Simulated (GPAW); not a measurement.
# Band structures of SnCl₂ and SnI₂

SnCl₂ and SnI₂ in single layers of one structure, both computed with LDA in GPAW. They differ in one element alone, Cl and I, which stand in one column of the periodic table. Each panel has its zero at its own valence-band top.

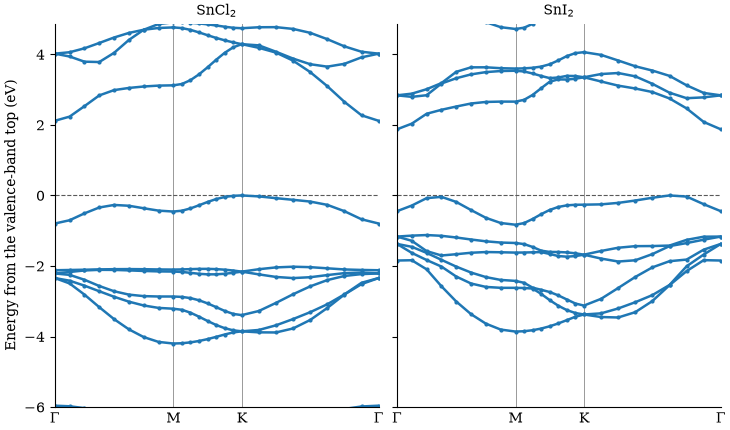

```
compound  a (Å)  gap on the path (eV)      kind                                     valence top  conduction bottom
   SnCl₂   4.11                  2.12  indirect                                               K                  Γ
    SnI₂   4.39                  1.88  indirect  between Γ and K (about 37 % of the way from Γ)                  Γ
```

From SnCl₂ to SnI₂ the gap falls, from 2.12 to 1.88 eV. Both gaps are indirect on this path. Spin–orbit coupling is left out, which matters most for the heaviest of them.

Wall times in the study that this comes from, which may hold more runs than are used here (GPAW, LDA, 3 atoms, cutoff 450 eV), on shared hosts:

| run | formula | k-mesh | hardware | wall time |
| --- | --- | --- | --- | --- |
| SCF | SnCl2 | 9×9×1 | 4 MPI ranks of Arm Neoverse V1 | 8.2 s |
| bands | SnCl2 | – | 4 MPI ranks of Arm Neoverse V1 | 17 s |
| SCF | SnI2 | 9×9×1 | 16 MPI ranks of Arm Neoverse V2 | 5.5 s |
| bands | SnI2 | – | 16 MPI ranks of Arm Neoverse V2 | 8.1 s |

Each time is that of one step. Some steps read the files of earlier runs, which need not all be listed here.
